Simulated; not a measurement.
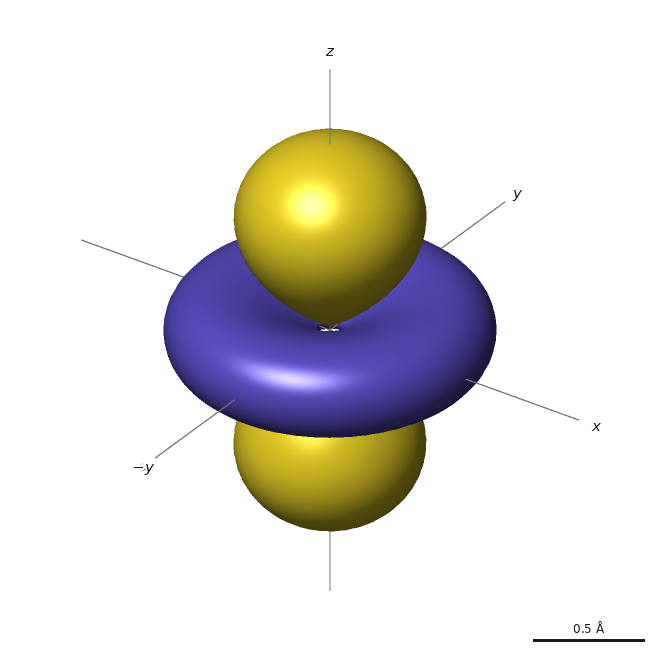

Figure 1. One occupied orbital of up spin is shown. The surface of constant |ψ| that holds about 80 % of the electron is drawn, yellow where ψ is positive and blue where it is negative. The radial function comes from the spherical calculation and is multiplied by a real spherical harmonic; the overall sign is chosen so that the largest lobe of P(r) is positive; at the scalar-relativistic level it is the large component. It is 3d(z²) of up spin. It has two nodal cones about z and no radial node. The maximum of P² lies at 0.782 bohr, ⟨r⟩ = 1.07 bohr, 90 % of the charge lies within 1.77 bohr, and the eigenvalue is −43.8 eV, with 3 electrons in the shell for this spin.

# Run report: Cr³⁺, atomic calculation

- system: the chromium ion Cr³⁺ in the configuration [Ne] 3s1.75 3p6 3d3 4f0.25 (3s: 1 up, 0.75 down, 3d: 3 up, 0 down, 4f: 0.25 up, 0 down).
- method: scalar-relativistic Kohn-Sham, PBE, spin-polarised, spherical densities, finite nucleus (the in-house radial solver)

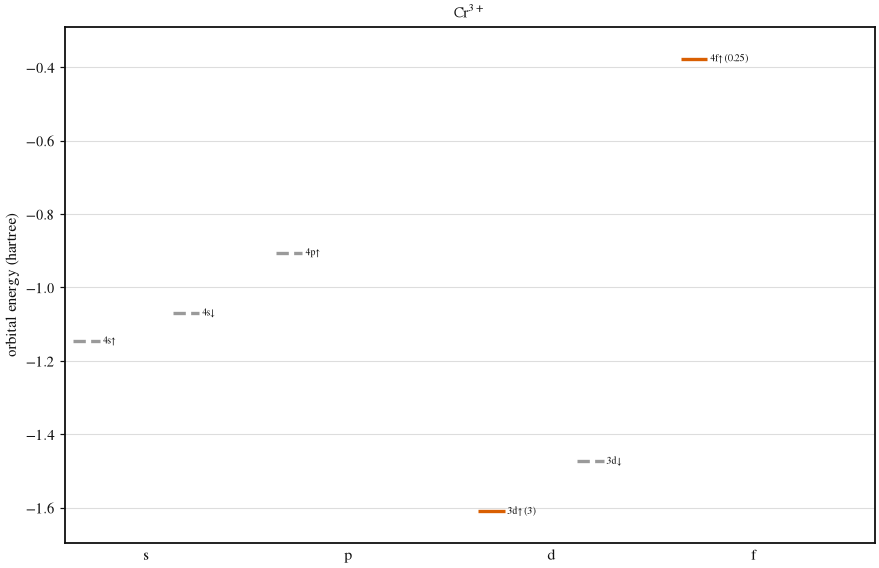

Figure 2. The outer levels are drawn by angular momentum (occupations in brackets, up spins at the left of each column and down spins at the right, empty levels dashed). The highest occupied level is 4f up at −0.377 hartree. From the top down the occupied levels run 4f up (−0.377 hartree), 3d up (−1.61 hartree). The lowest empty level drawn is 3d down at −1.47 hartree. The largest exchange splitting (down less up) among the shells drawn in both spins is that of 3d, 0.136 hartree. The order isn't aufbau: the empty 3d down, 4s up and 4s down levels lie under the highest occupied one.

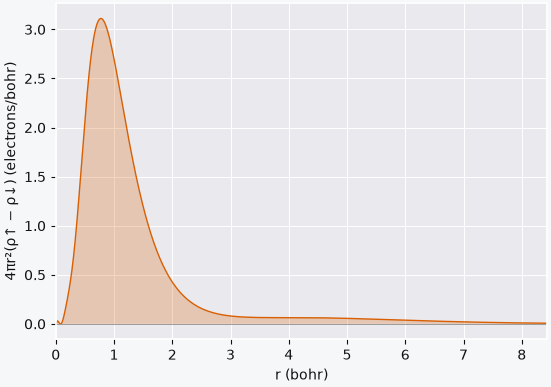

Figure 3. The radial spin density. The curve integrates to 3.5 unpaired electrons, held by 3s (+0.25), 3d (+3) and 4f (+0.25). Its largest value, 3.11 electrons/bohr, lies near r = 0.78 bohr. Regions of the opposite sign are negligible.

These pictures come from the run below.

The input:
```
Z 24
configuration [Ne] 3s1.75 3p6 3d3 4f0.25 4s0 4p0
relativity scalar-relativistic
functional pbe,pbe
spin polarised
nucleus finite rms 3.6452 fm
c 137.035999084
```

Energies in input and log are in hartree, lengths in bohr (the nuclear radius in fm).

Output:
```
1s      1   1.0000        -217.74217378
2s      1   1.0000         -26.17820429
2p      1   3.0000         -22.25916396
3s      1   1.0000          -4.33211842
3p      1   3.0000          -3.26279939
3d      1   3.0000          -1.60983203
4f      1   0.2500          -0.37707540
4s      1   0.0000          -1.14579477
4p      1   0.0000          -0.90547642
1s      2   1.0000        -217.73801044
2s      2   1.0000         -26.12214573
2p      2   3.0000         -22.21522926
3s      2   0.7500          -4.18298034
3p      2   3.0000          -3.11739293
3d      2   0.0000          -1.47338470
4f      2   0.0000          -0.29199023
4s      2   0.0000          -1.06942728
4p      2   0.0000          -0.82682912
Etot -1047.7006109122221
Ekin 1058.4103492264312
Encl -2467.6645450993124
Eh 409.03111160140696
Exc -47.47752664074794
err 3.4616152111094132e-09
it 20
```

Key numbers:

```tsv
quantity	value
outcome	converged
total energy	−1047.7006 hartree
kinetic energy	1058.4103 hartree
electron–nucleus energy	−2467.6645 hartree
Hartree energy	409.031112 hartree
exchange–correlation energy	−47.477527 hartree
radius at density 0.001 e/bohr³	2.86 bohr
SCF iterations	20
hardware	1 CPU thread, shared host
```

Time and hardware: the run behind this took 0.19 s (wall time) on one thread (processor not recorded).
